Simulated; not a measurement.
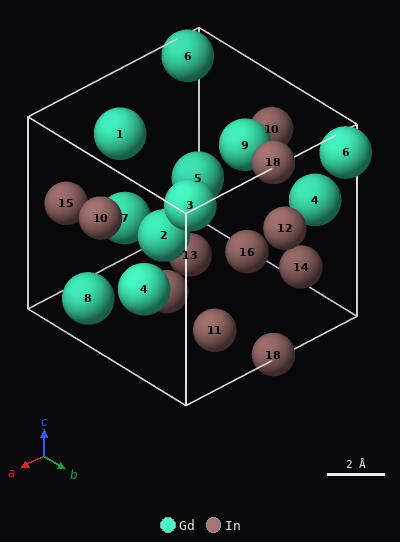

Fig. 1: The input geometry (spheres-only view of the cell of the calculation, seen at an oblique angle; atoms are numbered from 1 in the order of the input). An atom can appear more than once, as a periodic image.

## Run report: GdIn, molecular dynamics (part 1 of 7)

The run: molecular dynamics of GdIn (disordered cell, 18 atoms in the cell). Method and program: DFT PBE, scalar-relativistic, plane waves, PAW, spin-polarised.

It belongs to a series of runs on one base structure; here: quench, thermostat set-point from 2040 to 300 K. Figures and captions count atoms from 1; the log counts them from 0 in places.

### Input file
```yaml
crystal:
  lattice:
    - [8.3048905699, 0.0, 0.0]
    - [0.0, 8.3048905699, 0.0]
    - [0.0, 0.0, 8.3048905699]
  atoms:
    - { symbol: Gd, position: [0.6540462892, 0.2082745066, 0.8561350993], spin: 7.76 }
    - { symbol: Gd, position: [0.6825194941, 0.5169880206, 0.495097332], spin: 7.76 }
    - { symbol: Gd, position: [0.739559596, 0.7449530538, 0.7945161988], spin: 7.76 }
    - { symbol: Gd, position: [0.028675834, 0.7658673715, 0.5013367662], spin: 7.76 }
    - { symbol: Gd, position: [0.2383440666, 0.2510935123, 0.4556314838], spin: 7.76 }
    - { symbol: Gd, position: [0.0816730236, 0.016825303, 0.8991716177], spin: 7.76 }
    - { symbol: Gd, position: [0.5860945519, 0.1641438002, 0.3632918525], spin: 7.76 }
    - { symbol: Gd, position: [0.9425487752, 0.3190335922, 0.1886178673], spin: 7.76 }
    - { symbol: Gd, position: [0.3075305138, 0.6252663298, 0.8478659407], spin: 7.76 }
    - { symbol: In, position: [0.9817283822, 0.4394563465, 0.6857495621] }
    - { symbol: In, position: [0.7022530648, 0.8599854841, 0.1829095131] }
    - { symbol: In, position: [0.3739664985, 0.9485772184, 0.6062197753] }
    - { symbol: In, position: [0.3218647142, 0.2913210905, 0.1126164313] }
    - { symbol: In, position: [0.0417965753, 0.6901053089, 0.1201550247] }
    - { symbol: In, position: [0.8985142045, 0.1323564296, 0.5689129018] }
    - { symbol: In, position: [0.3199197362, 0.6499425729, 0.3093401273] }
    - { symbol: In, position: [0.6162342075, 0.462369498, 0.1439855622] }
    - { symbol: In, position: [0.4340745104, 0.94126984, 0.9732420487] }
basis:
  ecutwfc: 420
kpoints:
  mp_grid: { grid: [1, 1, 1] }
hamiltonian:
  xc: pbe
scf:
  occupations: { method: gaussian, width: 0.1 }
  lower_state_search: "off"
  convergence: { dr2_threshold: 1.0e-06 }
output:
  forces: true
  stress: true
  eigenvalues: true
  populations: true
magnetization:
  spin_polarized: true
md:
  timestep: 3.0
  n_steps: 103
  ensemble: nvt_langevin
  friction: 0.04
  temperature: 2040
  initial_velocities: maxwell_boltzmann
  seed: 276138
  temperature_schedule: [{ n_steps: 103, end_temperature: 300 }]
```

Command:
```bash
dft run input.yaml --threads 8 --pin off --max-ram 14336MiB --backend cpu --events-out ev --progress --plain --runs-dir out
```

### What the program printed
```
Warning: md: disabling space-group detection — thermal motion breaks the input geometry's symmetry, so no spatial operation reduces the k-mesh or symmetrises the density; time reversal is kept, so that k and −k are solved as one point where they differ and the mesh holds both, and exact exchange and, on two spinor components, a DFT+U term hold to it where the run has them: on two components no moment then forms, and a state that bears one, which a typed moment (crystal.atoms[].spin; refused beside efield: under a hybrid functional) reaches, can lie lower, under hf by electronvolts; crystal.symmetry.detect: false (a key that needs symmetry detection or time reversal refuses this as the deck is read) with time_reversal: false beside it drops time reversal too
Warning: scf.convergence.dr2_threshold = 1e-6 eV is looser than this run's default, which is 1e-7 eV or tighter. The error in the forces grows as the threshold's square root, so leave the key out unless less accurate forces are enough
Warning: output.stress: scf.convergence.dr2_threshold = 1e-6 eV is looser than the 1.8e-9 eV advised for a printed stress (1e-10 eV for each atom of the cell: 18). What an SCF threshold leaves in a stress goes as its square root, and in the free energy as the threshold itself, and one threshold admits the most on a small cell: of the crystals measured, under no hybrid functional and no lock of the moments, on runs that ended without the residual-converged pass, on stresses that held no estimate of that error, the worst erred by over 100 MPa in a component at 1e-7 eV an atom and by under 5 at 1e-10. Set scf.convergence.dr2_threshold to 1.8e-9 eV or tighter. The threshold is an SCF's pass mark: one that does not reach it within its budget of iterations ends unconverged, or closes short of it on a stop that the run arms, and scf.convergence.dr2_threshold's page says what that costs each kind of run
Gd: projections on atomic orbitals take those of the free atom [Kr 4d10] 4f7 5s2 5p6 5d1 6s2, of charge +0.00 (hamiltonian.pseudopotentials.projection_atoms); the dataset's partial waves leave at most 2.5e-4 of an orbital's norm unspanned inside its sphere
Engine: dft, aarch64-unknown-linux-gnu
Pseudopotentials: kind: paw
Pseudopotential: Gd, paw, valence charge 18, recommended cutoff 420 eV (normal), Gd.paw
Pseudopotential: In, paw, valence charge 13, recommended cutoff 420 eV (normal), In.paw
Functional definition: PBE
  parameter kappa = 0.804
  parameter beta = 0.06672455060314922
  exchange = pbe_x(kappa = kappa, mu = beta*pi^2/3)
  correlation = pbe_c(beta = beta)
Crystal: 18 atoms, lattice volume = 572.798 Å³
Basis set: ecut = 420 eV, 11075 PW (Γ), exchange–correlation on 120×120×120 points (8 copies of the dense FFT grid, shifted against one another)
Bands: 210, of which v1, the nominal top of the filled ones, is band 140 counted from 1 (139 counted from 0)
Symmetry: 1 space group operations
k-points: 1
Non-local potential: Gd, projectors of the file, l = 0: 3, l = 1: 2, l = 2: 2, l = 3: 3
Non-local potential: In, projectors of the file, l = 0: 2, l = 1: 2, l = 2: 2, l = 3: 2
PAW form: soft (Blöchl's): semilocal exchange-correlation on the pseudo side does not see the compensation charge
PAW one-centre angular grid: Gd, 590 points (default); XC on 64 Gauss nodes
PAW one-centre angular grid: In, 590 points (default); XC on 64 Gauss nodes
Initial density: superposition of atomic densities (chi_scale 0.1, normalization cell)
Starting moments: Σ|m| = 69.84 μB on 9 of 18 sites
Initial wavefunctions: pseudopotential atomic-orbital guess
Functional: x = pbe(κ = 0.804, μ = 0.2195149727645171), c = pbe(β = 0.06672455060314922)
SCF iter   1: F=—  HF=-134352.420821 eV  |F-HF|=—  |Δ(HF+E_count)|=         —  Δρ=1.93e-1 (↑1.53e-1 ↓1.93e-1)  dr2=1.93e1  dr2_m=1.57e2  M=70.734 μB ∫|m|=71.478 μB  β_m=1.00  ethr=3.10e-3  ⟨swp⟩=6.0  Hψ=1384  notcnv=0  defer=2
preconditioner: auto → Resta (q_TF=auto, 2.420 Å⁻¹)  ε∞=5.3  [insulator: Δε(μ)=0.140 eV  Ē_g=12.115 eV  σ=0.100 eV  W_gap=0.67  n_scr=146 (ndim 8)  ℏωp=25.1 eV  f_vac=0.000  D(μ)=9.43/eV (n_scr^D=56)  ε∞_Penn≈5.3]
spin=Collinear: Resta preconditioning applied to the charge; magnetization (m = ρ↑ − ρ↓) channel mixes plain (no charge-response kernel on spin).
SCF iter   2: F=—  HF=-134327.404549 eV  |F-HF|=—  |Δ(HF+E_count)|=    2.50e1  Δρ=1.92e-1 (↑1.66e-2 ↓1.92e-1)  dr2=2.94e2  dr2_m=4.80e1  M=58.948 μB ∫|m|=59.419 μB  β_m=0.03  ethr=3.10e-3  ⟨swp⟩=2.5  Hψ=913  notcnv=0  defer=60
Mixer restart at iter 2: flushing history
preconditioner: auto → Kerker (q_TF=auto, 2.420 Å⁻¹)  [metal: Δε(μ)=0.025 eV  Ē_g=12.133 eV  σ=0.100 eV  W_gap=0.14  n_scr=146 (ndim 8)  ℏωp=25.1 eV  f_vac=0.000  D(μ)=91.34/eV (n_scr^D=1502)]
spin=Collinear: Kerker preconditioning applied to the charge; magnetization (m = ρ↑ − ρ↓) channel mixes plain (no charge-response kernel on spin).
SCF iter   3: F=—  HF=-134328.151143 eV  |F-HF|=—  |Δ(HF+E_count)|=   7.47e-1  Δρ=8.38e-2 (↑1.25e-2 ↓8.38e-2)  dr2=5.74e1  dr2_m=9.13e0  M=63.581 μB ∫|m|=64.139 μB  β_m=0.01  ethr=3.10e-3  ⟨swp⟩=3.0  Hψ=639  notcnv=0  defer=64
Mixer restart at iter 3: flushing history
SCF iter   4: F=—  HF=-134328.651274 eV  |F-HF|=—  |Δ(HF+E_count)|=   5.00e-1  Δρ=4.31e-2 (↑1.15e-2 ↓4.31e-2)  dr2=1.88e1  dr2_m=2.45e0  M=65.221 μB ∫|m|=65.801 μB  β_m=0.03  ethr=3.10e-3  ⟨swp⟩=1.5  Hψ=500  notcnv=0  defer=64
Mixer restart at iter 4: flushing history
SCF iter   5: F=—  HF=-134331.523040 eV  |F-HF|=—  |Δ(HF+E_count)|=    2.87e0  Δρ=2.57e-2 (↑1.06e-2 ↓2.57e-2)  dr2=7.93e0  dr2_m=9.50e-1  M=66.457 μB ∫|m|=67.072 μB  β_m=0.03  ethr=3.10e-3  ⟨swp⟩=1.5  Hψ=385  notcnv=0  defer=64
Mixer restart at iter 5: flushing history
SCF iter   6: F=—  HF=-134333.956953 eV  |F-HF|=—  |Δ(HF+E_count)|=    2.43e0  Δρ=1.88e-2 (↑1.02e-2 ↓1.88e-2)  dr2=5.69e0  dr2_m=5.60e-1  M=66.901 μB ∫|m|=67.549 μB  β_m=0.08  ethr=2.84e-3  ⟨swp⟩=2.0  Hψ=454  notcnv=0  defer=60
Mixer restart at iter 6: flushing history
SCF iter   7: F=—  HF=-134340.473604 eV  |F-HF|=—  |Δ(HF+E_count)|=    6.52e0  Δρ=1.89e-2 (↑9.36e-3 ↓1.89e-2)  dr2=4.29e0  dr2_m=5.76e-1  M=67.308 μB ∫|m|=68.005 μB  β_m=0.09  ethr=2.04e-3  ⟨swp⟩=1.5  Hψ=391  notcnv=0  defer=60
Mixer restart at iter 7: flushing history
spin-set hold released at iteration 7 (site moments contracting): the magnetisation degrees of freedom join the quasi-Newton model from the next iteration; the mixer history was flushed
SCF iter   8: F=—  HF=-134346.964675 eV  |F-HF|=—  |Δ(HF+E_count)|=    6.49e0  Δρ=1.77e-2 (↑8.63e-3 ↓1.77e-2)  dr2=3.80e0  dr2_m=5.04e-1  M=67.526 μB ∫|m|=68.232 μB  β_m=0.30  ethr=1.54e-3  ⟨swp⟩=1.5  Hψ=523  notcnv=0  defer=60
SCF iter   9: F=—  HF=-134388.163696 eV  |F-HF|=—  |Δ(HF+E_count)|=    4.12e1  Δρ=3.84e-1 (↑2.31e-2 ↓3.84e-1)  dr2=1.15e3  dr2_m=1.90e2  M=48.070 μB ∫|m|=48.853 μB  β_m=0.08  ethr=1.36e-3  ⟨swp⟩=4.0  Hψ=1037  notcnv=0  defer=61  recentre
SCF iter  10: F=—  HF=-134363.279386 eV  |F-HF|=—  |Δ(HF+E_count)|=    2.49e1  Δρ=2.11e-2 (↑6.32e-3 ↓2.11e-2)  dr2=4.53e0  dr2_m=5.34e-1  M=68.142 μB ∫|m|=68.825 μB  β_m=0.12  ethr=1.36e-3  ⟨swp⟩=4.5  Hψ=1025  notcnv=0  defer=66
SCF iter  11: F=—  HF=-134373.919292 eV  |F-HF|=—  |Δ(HF+E_count)|=    1.06e1  Δρ=2.44e-2 (↑3.90e-3 ↓2.44e-2)  dr2=5.62e0  dr2_m=6.82e-1  M=67.558 μB ∫|m|=68.231 μB  β_m=0.51  ethr=1.36e-3  ⟨swp⟩=3.5  Hψ=926  notcnv=0  defer=54
SCF iter  12: F=—  HF=-134374.290472 eV  |F-HF|=—  |Δ(HF+E_count)|=   3.71e-1  Δρ=1.79e-2 (↑6.08e-3 ↓1.79e-2)  dr2=4.03e0  dr2_m=2.71e-1  M=67.580 μB ∫|m|=68.201 μB  β_m=0.41  ethr=1.36e-3  ⟨swp⟩=4.0  Hψ=1109  notcnv=0  defer=64
SCF iter  13: F=—  HF=-134373.654520 eV  |F-HF|=—  |Δ(HF+E_count)|=   6.36e-1  Δρ=1.62e-2 (↑2.40e-3 ↓1.62e-2)  dr2=2.23e0  dr2_m=3.21e-1  M=68.198 μB ∫|m|=68.803 μB  β_m=0.42  ethr=1.36e-3  ⟨swp⟩=4.5  Hψ=991  notcnv=0  defer=57
SCF iter  14: F=—  HF=-134373.469465 eV  |F-HF|=—  |Δ(HF+E_count)|=   1.85e-1  Δρ=1.37e-2 (↑1.55e-3 ↓1.37e-2)  dr2=1.62e0  dr2_m=2.42e-1  M=68.002 μB ∫|m|=68.590 μB  β_m=0.47  ethr=8.01e-4  ⟨swp⟩=2.5  Hψ=617  notcnv=0  defer=57
SCF iter  15: F=—  HF=-134373.371191 eV  |F-HF|=—  |Δ(HF+E_count)|=   9.83e-2  Δρ=1.10e-2 (↑1.26e-3 ↓1.10e-2)  dr2=9.45e-1  dr2_m=1.57e-1  M=68.035 μB ∫|m|=68.619 μB  β_m=0.46  ethr=5.82e-4  ⟨swp⟩=2.0  Hψ=448  notcnv=0  defer=57
SCF iter  16: F=—  HF=-134373.289801 eV  |F-HF|=—  |Δ(HF+E_count)|=   8.14e-2  Δρ=7.66e-3 (↑7.24e-4 ↓7.66e-3)  dr2=5.05e-1  dr2_m=7.48e-2  M=67.640 μB ∫|m|=68.212 μB  β_m=0.38  ethr=3.39e-4  ⟨swp⟩=2.5  Hψ=552  notcnv=0  defer=57
SCF iter  17: F=—  HF=-134373.356106 eV  |F-HF|=—  |Δ(HF+E_count)|=   6.63e-2  Δρ=2.81e-2 (↑2.11e-3 ↓2.81e-2)  dr2=6.70e0  dr2_m=9.65e-1  M=66.577 μB ∫|m|=67.101 μB  β_m=0.24  ethr=1.81e-4  ⟨swp⟩=2.5  Hψ=832  notcnv=0  defer=57  recentre
SCF iter  18: F=—  HF=-134373.263987 eV  |F-HF|=—  |Δ(HF+E_count)|=   9.21e-2  Δρ=5.59e-3 (↑6.37e-4 ↓5.59e-3)  dr2=2.56e-1  dr2_m=4.28e-2  M=67.631 μB ∫|m|=68.202 μB  β_m=0.26  ethr=1.81e-4  ⟨swp⟩=2.5  Hψ=730  notcnv=0  defer=57
SCF iter  19: F=—  HF=-134373.252951 eV  |F-HF|=—  |Δ(HF+E_count)|=   1.10e-2  Δρ=4.75e-3 (↑4.45e-4 ↓4.75e-3)  dr2=1.85e-1  dr2_m=3.11e-2  M=67.572 μB ∫|m|=68.139 μB  β_m=0.47  ethr=9.17e-5  ⟨swp⟩=1.5  Hψ=468  notcnv=0  defer=57
SCF iter  20: F=—  HF=-134373.250936 eV  |F-HF|=—  |Δ(HF+E_count)|=   2.02e-3  Δρ=4.58e-3 (↑3.25e-4 ↓4.58e-3)  dr2=1.74e-1  dr2_m=2.66e-2  M=67.564 μB ∫|m|=68.137 μB  β_m=0.35  ethr=6.62e-5  ⟨swp⟩=1.5  Hψ=413  notcnv=0  defer=57
SCF iter  21: F=—  HF=-134373.246277 eV  |F-HF|=—  |Δ(HF+E_count)|=   4.66e-3  Δρ=3.62e-3 (↑3.37e-4 ↓3.62e-3)  dr2=1.09e-1  dr2_m=1.73e-2  M=67.629 μB ∫|m|=68.193 μB  β_m=0.29  ethr=6.24e-5  ⟨swp⟩=1.5  Hψ=409  notcnv=0  defer=57
SCF iter  22: F=—  HF=-134373.240291 eV  |F-HF|=—  |Δ(HF+E_count)|=   5.99e-3  Δρ=2.09e-3 (↑2.19e-4 ↓2.09e-3)  dr2=3.66e-2  dr2_m=5.80e-3  M=67.468 μB ∫|m|=68.034 μB  β_m=0.40  ethr=3.89e-5  ⟨swp⟩=1.5  Hψ=449  notcnv=0  defer=57
SCF iter  23: F=—  HF=-134373.239989 eV  |F-HF|=—  |Δ(HF+E_count)|=   3.02e-4  Δρ=1.42e-3 (↑1.57e-4 ↓1.42e-3)  dr2=1.76e-2  dr2_m=2.39e-3  M=67.499 μB ∫|m|=68.063 μB  β_m=0.30  ethr=1.31e-5  ⟨swp⟩=2.0  Hψ=391  notcnv=0  defer=57
SCF iter  24: F=—  HF=-134373.239287 eV  |F-HF|=—  |Δ(HF+E_count)|=   7.02e-4  Δρ=9.55e-4 (↑1.12e-4 ↓9.55e-4)  dr2=8.82e-3  dr2_m=1.13e-3  M=67.436 μB ∫|m|=68.001 μB  β_m=0.26  ethr=6.31e-6  ⟨swp⟩=1.5  Hψ=457  notcnv=0  defer=57
SCF iter  25: F=—  HF=-134373.238980 eV  |F-HF|=—  |Δ(HF+E_count)|=   3.07e-4  Δρ=3.53e-4 (↑9.80e-5 ↓3.53e-4)  dr2=1.58e-3  dr2_m=1.56e-4  M=67.450 μB ∫|m|=68.015 μB  β_m=0.25  ethr=3.16e-6  ⟨swp⟩=1.0  Hψ=363  notcnv=0  defer=57
SCF iter  26: F=—  HF=-134373.238973 eV  |F-HF|=—  |Δ(HF+E_count)|=   6.79e-6  Δρ=2.20e-4 (↑8.48e-5 ↓2.20e-4)  dr2=8.89e-4  dr2_m=6.48e-5  M=67.433 μB ∫|m|=67.999 μB  β_m=0.27  ethr=5.66e-7  ⟨swp⟩=2.0  Hψ=433  notcnv=0  defer=57
SCF iter  27: F=—  HF=-134373.239904 eV  |F-HF|=—  |Δ(HF+E_count)|=   9.31e-4  Δρ=1.76e-4 (↑6.82e-5 ↓1.76e-4)  dr2=5.97e-4  dr2_m=3.87e-5  M=67.432 μB ∫|m|=67.998 μB  β_m=0.29  ethr=3.19e-7  ⟨swp⟩=1.0  Hψ=363  notcnv=0  defer=57
SCF iter  28: F=—  HF=-134373.239941 eV  |F-HF|=—  |Δ(HF+E_count)|=   3.67e-5  Δρ=2.71e-4 (↑3.76e-5 ↓2.71e-4)  dr2=7.01e-4  dr2_m=9.21e-5  M=67.426 μB ∫|m|=67.992 μB  β_m=0.26  ethr=2.14e-7  ⟨swp⟩=2.0  Hψ=434  notcnv=0  defer=57
SCF iter  29: F=—  HF=-134373.239927 eV  |F-HF|=—  |Δ(HF+E_count)|=   1.43e-5  Δρ=1.21e-4 (↑2.62e-5 ↓1.21e-4)  dr2=1.53e-4  dr2_m=2.00e-5  M=67.418 μB ∫|m|=67.984 μB  β_m=0.23  ethr=2.14e-7  ⟨swp⟩=2.0  Hψ=436  notcnv=0  defer=57
SCF iter  30: F=—  HF=-134373.239924 eV  |F-HF|=—  |Δ(HF+E_count)|=   3.03e-6  Δρ=7.22e-5 (↑2.72e-5 ↓7.22e-5)  dr2=6.81e-5  dr2_m=6.40e-6  M=67.415 μB ∫|m|=67.982 μB  β_m=0.25  ethr=5.49e-8  ⟨swp⟩=1.5  Hψ=384  notcnv=0  defer=57
SCF iter  31: F=—  HF=-134373.239924 eV  |F-HF|=—  |Δ(HF+E_count)|=   7.41e-7  Δρ=7.06e-5 (↑1.96e-5 ↓7.06e-5)  dr2=5.69e-5  dr2_m=6.92e-6  M=67.414 μB ∫|m|=67.981 μB  β_m=0.25  ethr=2.44e-8  ⟨swp⟩=2.0  Hψ=461  notcnv=0  defer=57
SCF iter  32: F=—  HF=-134373.239926 eV  |F-HF|=—  |Δ(HF+E_count)|=   1.24e-6  Δρ=5.58e-5 (↑1.57e-5 ↓5.58e-5)  dr2=3.46e-5  dr2_m=4.31e-6  M=67.413 μB ∫|m|=67.980 μB  β_m=0.27  ethr=2.04e-8  ⟨swp⟩=1.0  Hψ=363  notcnv=0  defer=57
SCF iter  33: F=—  HF=-134373.239928 eV  |F-HF|=—  |Δ(HF+E_count)|=   2.59e-6  Δρ=4.85e-5 (↑1.23e-5 ↓4.85e-5)  dr2=2.79e-5  dr2_m=3.02e-6  M=67.409 μB ∫|m|=67.976 μB  β_m=0.23  ethr=1.24e-8  ⟨swp⟩=2.0  Hψ=447  notcnv=0  defer=57
SCF iter  34: F=—  HF=-134373.239929 eV  |F-HF|=—  |Δ(HF+E_count)|=   7.67e-7  Δρ=4.62e-5 (↑1.04e-5 ↓4.62e-5)  dr2=2.15e-5  dr2_m=2.73e-6  M=67.409 μB ∫|m|=67.976 μB  β_m=0.19  ethr=9.99e-9  ⟨swp⟩=1.5  Hψ=386  notcnv=0  defer=57
SCF iter  35: F=—  HF=-134373.239929 eV  |F-HF|=—  |Δ(HF+E_count)|=   1.14e-7  Δρ=1.80e-5 (↑7.86e-6 ↓1.80e-5)  dr2=4.88e-6  dr2_m=4.04e-7  M=67.408 μB ∫|m|=67.975 μB  β_m=0.23  ethr=7.72e-9  ⟨swp⟩=2.0  Hψ=388  notcnv=0  defer=57
SCF iter  36: F=—  HF=-134373.239929 eV  |F-HF|=—  |Δ(HF+E_count)|=   4.40e-8  Δρ=1.10e-5 (↑5.80e-6 ↓1.10e-5)  dr2=1.79e-6  dr2_m=1.98e-7  M=67.408 μB ∫|m|=67.974 μB  β_m=0.27  ethr=1.75e-9  ⟨swp⟩=1.5  Hψ=372  notcnv=0  defer=57
SCF iter  37: F=—  HF=-134373.239929 eV  |F-HF|=—  |Δ(HF+E_count)|=   7.46e-8  Δρ=7.23e-6 (↑4.29e-6 ↓7.23e-6)  dr2=1.07e-6  dr2_m=8.99e-8  M=67.407 μB ∫|m|=67.974 μB  β_m=0.33  ethr=6.41e-10  ⟨swp⟩=2.0  Hψ=445  notcnv=0  defer=57
SCF iter  38: F=—  HF=-134373.239929 eV  |F-HF|=—  |Δ(HF+E_count)|=   1.55e-7  Δρ=1.11e-5 (↑2.73e-6 ↓1.11e-5)  dr2=1.36e-6  dr2_m=1.61e-7  M=67.407 μB ∫|m|=67.974 μB  β_m=0.41  ethr=3.58e-10  ⟨swp⟩=13.0  Hψ=1945  notcnv=0
```

Cost: the PBE dynamics run behind this (18 atoms in its input) took 8.9 min of wall time on 8 threads of Arm Neoverse V2, with a peak memory of 1.2 GiB. The host was shared, and the program was a development build.
